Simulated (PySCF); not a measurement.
**What a change does: NMR shielding calculation on C3H7BO2**

System: C3H7BO2 (cyclopropylboronic acid).
Method of run A: GIAO PBE0/6-311+G(2d,p) NMR shielding, non-relativistic, gas phase (PySCF 2.14.0).

The geometry comes from this level: PBE0-D3(BJ)/def2-SVP. Text and figures count atoms from 1; the logs count them from 0 in places.

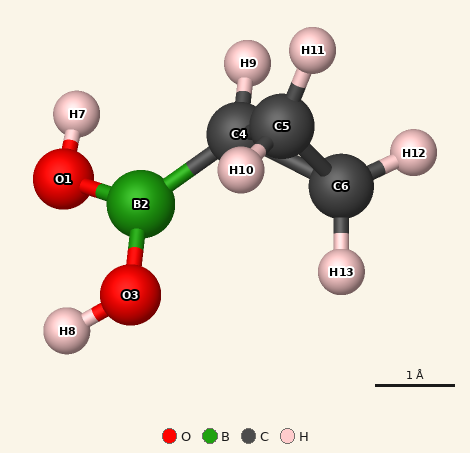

**Figure 1.** The structure as given in the input (ball-and-stick view, seen at a tilt; atoms are numbered from 1 in the order of the input).

The input, run A:
```
{"job": {"kind": "nmr", "xc": "PBE0", "basis": "6-311+G(2d,p)", "pop": true}, "charge": 0, "multiplicity": 1}
O      2.132183     1.112737    -0.548212
B      1.098203     0.218497    -0.483186
O      1.185748    -0.908529    -1.243516
C     -0.166707     0.428858     0.405717
C     -1.512617    -0.024050    -0.127580
C     -0.873530    -0.784277     0.976234
H      1.996029     1.877799     0.016601
H      2.001330    -0.923762    -1.755586
H     -0.199447     1.322977     1.039479
H     -1.529066    -0.477081    -1.122551
H     -2.381811     0.597658     0.104178
H     -1.296522    -0.695950     1.980613
H     -0.446374    -1.763695     0.745086
```

The first line tells a small driver script what to run in PySCF; the rest is the geometry in Å.

Launched with:
```bash
OMP_NUM_THREADS=1 python <driver script> task.json out
```

Hardware: 1 CPU thread, shared host.

Output (run A):
```
coarse grid: 10856 points
cycle   1  E = -293.5300311074  dE =  8.731e-01  |g| = 8.820e-01  |ddm| = 3.193e+00
cycle   2  E = -293.3837862736  dE =  1.462e-01  |g| = 1.271e+00  |ddm| = 2.922e+00
cycle   3  E = -293.6750245065  dE = -2.912e-01  |g| = 7.424e-02  |ddm| = 2.246e+00
cycle   4  E = -293.6758040362  dE = -7.795e-04  |g| = 4.332e-02  |ddm| = 1.283e-01
cycle   5  E = -293.6762432401  dE = -4.392e-04  |g| = 5.276e-03  |ddm| = 5.844e-02
cycle   6  E = -293.6762484387  dE = -5.199e-06  |g| = 1.529e-03  |ddm| = 7.562e-03
final grid: 104856 points
cycle   7  E = -293.6769989678  dE = -6.916e-05  |g| = 8.502e-03  |ddm| = 7.373e-02
cycle   8  E = -293.6769864826  dE =  1.249e-05  |g| = 1.147e-02  |ddm| = 2.264e-02
cycle   9  E = -293.6770142603  dE = -2.778e-05  |g| = 7.999e-04  |ddm| = 1.231e-02
cycle  10  E = -293.6770143409  dE = -8.064e-08  |g| = 3.951e-04  |ddm| = 9.794e-04
cycle  11  E = -293.6770143731  dE = -3.221e-08  |g| = 5.576e-05  |ddm| = 5.013e-04
cycle  12  E = -293.6770143736  dE = -5.297e-10  |g| = 2.323e-05  |ddm| = 7.568e-05
converged SCF energy = -293.6770143736

GIAO shielding tensors (ppm)
atom      isotropic    diamagn.    paramagn.     s11        s22        s33       span
  0 O      205.556     385.318    -179.762     90.787    256.612    269.270    178.483
  1 B       72.343     186.298    -113.955     46.307     75.722     95.000     48.693
  2 O      230.902     391.866    -160.964    133.940    273.575    285.193    151.253
  3 C      189.572     243.034     -53.462    156.967    175.286    236.462     79.495
  4 C      180.422     247.572     -67.150    154.146    175.337    211.782     57.636
  5 C      180.714     247.946     -67.232    154.636    175.424    212.083     57.447
  6 H       28.226      31.565      -3.339     22.536     26.149     35.994     13.458
  7 H       28.922      31.192      -2.270     22.931     24.784     39.051     16.120
  8 H       32.205      30.994       1.211     25.329     29.435     41.850     16.521
  9 H       30.879      30.855       0.025     24.851     28.561     39.226     14.374
 10 H       30.968      30.726       0.242     25.280     26.686     40.937     15.657
 11 H       30.978      30.747       0.231     25.273     26.714     40.946     15.674
 12 H       30.836      30.982      -0.146     24.757     28.549     39.202     14.445
```

For run B the input was changed thus:
```diff
-"basis": "6-311+G(2d,p)"
+"basis": "6-31G*"
```

How does run B compare with run A?

The total energy of run B is 69.5 kcal/mol higher, which measures the change of settings and not a stability. The HOMO goes from −8.24 to −7.90 eV. The LUMO goes from −0.04 to 1.89 eV. Of all shieldings, the largest change is that of B2, by +13.5 ppm. Diffuse functions give room to the loosely bound empty orbitals, which lowers the LUMO. The number of SCF iterations is the same. The basis functions go from 204 to 98.

Output (run B):
```
coarse grid: 10856 points
cycle   1  E = -293.4741098468  dE =  8.769e-01  |g| = 8.533e-01  |ddm| = 3.257e+00
cycle   2  E = -293.3827126844  dE =  9.140e-02  |g| = 1.116e+00  |ddm| = 1.451e+00
cycle   3  E = -293.6175104696  dE = -2.348e-01  |g| = 7.477e-02  |ddm| = 8.404e-01
cycle   4  E = -293.6185935664  dE = -1.083e-03  |g| = 3.164e-02  |ddm| = 9.064e-02
cycle   5  E = -293.6188300343  dE = -2.365e-04  |g| = 5.560e-03  |ddm| = 3.116e-02
cycle   6  E = -293.6188364026  dE = -6.368e-06  |g| = 1.872e-03  |ddm| = 5.595e-03
final grid: 104856 points
cycle   7  E = -293.5662917658  dE = -2.802e-05  |g| = 7.998e-03  |ddm| = 2.216e-02
cycle   8  E = -293.5662823702  dE =  9.396e-06  |g| = 1.045e-02  |ddm| = 1.597e-02
cycle   9  E = -293.5663076048  dE = -2.523e-05  |g| = 7.001e-04  |ddm| = 8.689e-03
cycle  10  E = -293.5663076969  dE = -9.214e-08  |g| = 2.095e-04  |ddm| = 6.258e-04
cycle  11  E = -293.5663077055  dE = -8.636e-09  |g| = 4.368e-05  |ddm| = 1.925e-04
cycle  12  E = -293.5663077058  dE = -2.834e-10  |g| = 2.458e-05  |ddm| = 4.828e-05
converged SCF energy = -293.5663077058

GIAO shielding tensors (ppm)
atom      isotropic    diamagn.    paramagn.     s11        s22        s33       span
  0 O      217.330     390.640    -173.310    108.021    271.133    272.836    164.814
  1 B       85.872     197.424    -111.551     62.135     89.374    106.108     43.973
  2 O      244.207     386.883    -142.676    154.258    278.603    299.760    145.502
  3 C      195.996     250.865     -54.869    164.745    184.767    238.475     73.730
  4 C      186.607     252.709     -66.102    161.173    181.989    216.658     55.485
  5 C      186.839     252.796     -65.956    161.671    182.047    216.800     55.129
  6 H       28.375      29.665      -1.289     22.999     26.257     35.870     12.871
  7 H       29.067      27.186       1.881     23.314     24.879     39.008     15.694
  8 H       32.651      31.796       0.855     25.648     29.936     42.371     16.722
  9 H       31.151      30.998       0.152     25.072     28.990     39.390     14.318
 10 H       31.288      30.339       0.949     25.695     27.123     41.045     15.349
 11 H       31.299      30.334       0.964     25.688     27.152     41.056     15.368
 12 H       31.105      30.989       0.116     24.971     28.977     39.366     14.395
```

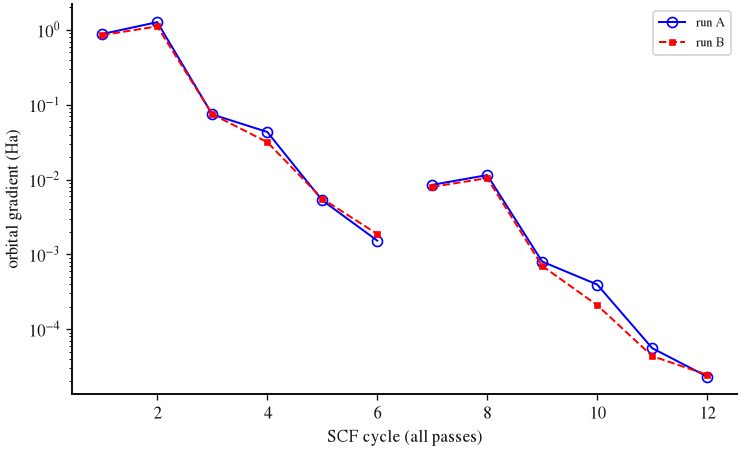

**Figure 2.** Convergence of the two runs: orbital gradient against the SCF cycle. A break in a curve parts two SCF passes (coarse and final grid). Run A takes 12 cycles in all, and run B takes 12.

The two runs side by side:

```tsv
quantity	run A	run B
outcome	converged	converged
total energy (hartree)	−293.677014	−293.566308
HOMO (eV)	−8.24	−7.90
LUMO (eV)	−0.04	1.89
dipole moment (D)	1.35	1.38
shielding of O1 (ppm)	205.6	217.3
shielding of B2 (ppm)	72.3	85.9
shielding of O3 (ppm)	230.9	244.2
shielding of C4 (ppm)	189.6	196.0
shielding of C5 (ppm)	180.4	186.6
shielding of C6 (ppm)	180.7	186.8
shielding of H9 (ppm)	32.2	32.7
SCF iterations	12	12
basis functions	204	98
wall time (shared host)	39 s	14 s
```

Hardware used for the timed runs behind this: one thread of Arm Neoverse N1. The machines were shared with other jobs.
